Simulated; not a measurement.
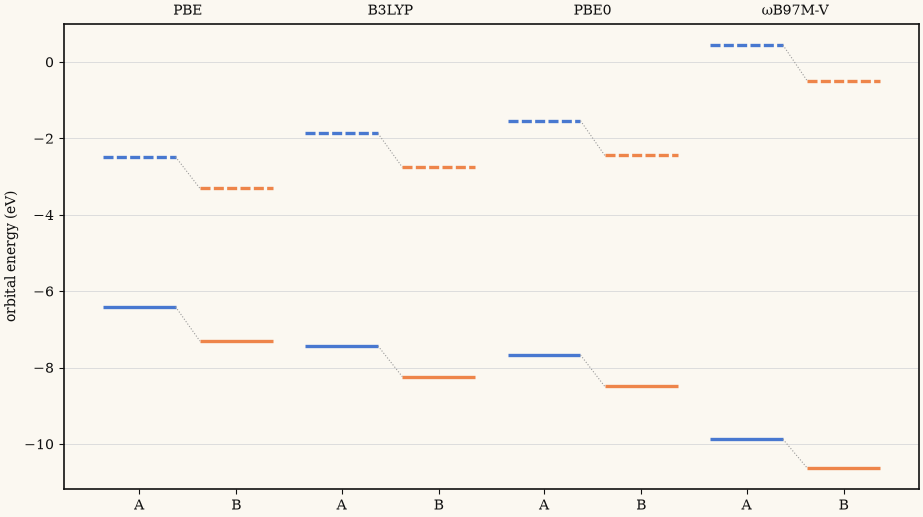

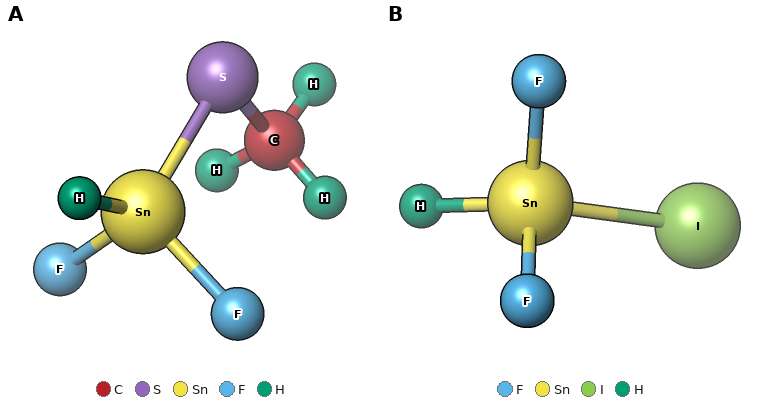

One change: A, CH₄F₂SSn (SMILES C[S][SnH]([F])[F]), becomes B, SnHIF₂ (SMILES [F][SnH]([F])[I]). CH₃S (bound through S) on Sn is replaced by I. HOMO (solid) and LUMO (dashed) computed in def2-TZVPP at PBE0-D4/def2-TZVP geometries, both minima by their frequencies, gas phase. Empty levels above zero depend strongly on the basis.

### What does the change do to HOMO and LUMO?

PBE: the HOMO falls by 0.90 eV, the LUMO falls by 0.82 eV, and the separation goes from 3.93 to 4.00 eV. B3LYP: the HOMO falls by 0.80 eV, the LUMO falls by 0.88 eV, and the separation goes from 5.56 to 5.48 eV. PBE0: the HOMO falls by 0.82 eV, the LUMO falls by 0.91 eV, and the separation goes from 6.13 to 6.05 eV. ωB97M-V: the HOMO falls by 0.76 eV, the LUMO falls by 0.94 eV, and the separation goes from 10.32 to 10.14 eV.

### Do the functionals agree on the effect?

They agree on the direction for both levels; the HOMO shift lies between −0.90 and −0.76 eV and the LUMO shift between −0.94 and −0.82 eV, while the separations themselves differ by up to 6.4 eV between functionals.

Caveats: core potentials past krypton; spin-orbit coupling is left out, and with Sn and I it can shift these values; one conformer of each flexible molecule.
